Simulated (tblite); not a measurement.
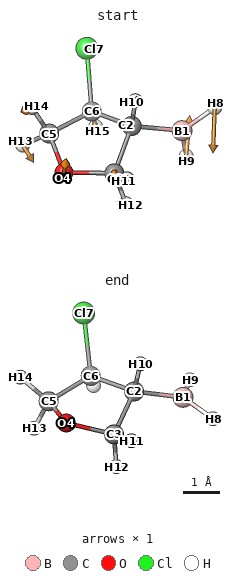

The structure of C4H8BClO before (top) and after (bottom) a relaxation, at one scale. The orange arrows give the displacements, at their true length.

A ball-and-stick model, seen at a tilt.

Method: tblite 0.8.0, GFN2-xTB geometry optimisation, gas phase. 

Describe what moved and what it gained.

Answer. Over 128 geometry steps the energy falls by 4.10 kcal/mol. H8 moves most after the best rigid fit: 1.30 Å. Largest moves by element: H 1.30 Å, O 0.57 Å, C 0.17 Å, Cl 0.17 Å, B 0.08 Å. Among the contacts that change: B1–C2 1.612 → 1.568 Å, C2–C6 1.497 → 1.539 Å, C5–C6 1.520 → 1.542 Å, C2–H10 1.119 → 1.101 Å. Among the angles between lasting bonds that change: B1–C2–C3 112.4° → 118.0°, B1–C2–C6 114.1° → 119.1°, B1–C2–H10 108.9° → 104.6°. Among other motions, torsion angles change about B1–C2 by about 80°, O4–C5 by about 40°, C5–C6 by about 35°. The run took 1.3 s on 1 thread of Arm Neoverse N1, on a shared host.
